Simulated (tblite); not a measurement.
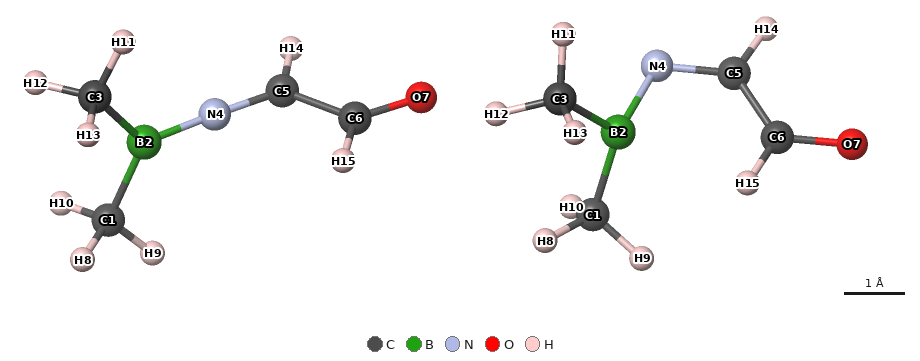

Two geometries of C$_{4}$H$_{8}$BNO, drawn at one scale. One is the start of a relaxation, the other its converged end. A ball-and-stick model, seen at a tilt.

Computed with tblite 0.8.0, GFN2-xTB geometry optimisation, gas phase. 

> Which of the two is the end point?

The left one is the relaxed one. The atom that moves furthest after the best rigid fit is H15 (1.08 Å). Largest moves by element: H 1.08 Å, N 0.94 Å, O 0.93 Å, C 0.73 Å, B 0.30 Å. Among the contacts that change: B2–N4 1.543 → 1.335 Å, C6–O7 1.266 → 1.203 Å, N4–C5 1.303 → 1.250 Å, C3–H12 1.127 → 1.087 Å. Among the angles between lasting bonds that change: B2–N4–C5 112.6° → 177.2°, C5–C6–H15 122.1° → 113.4°, C3–B2–N4 113.1° → 120.1°. The energy falls by 1.432 eV in 129 geometry steps. The run took 1.1 s on 1 thread of Arm Neoverse N1 (shared host).
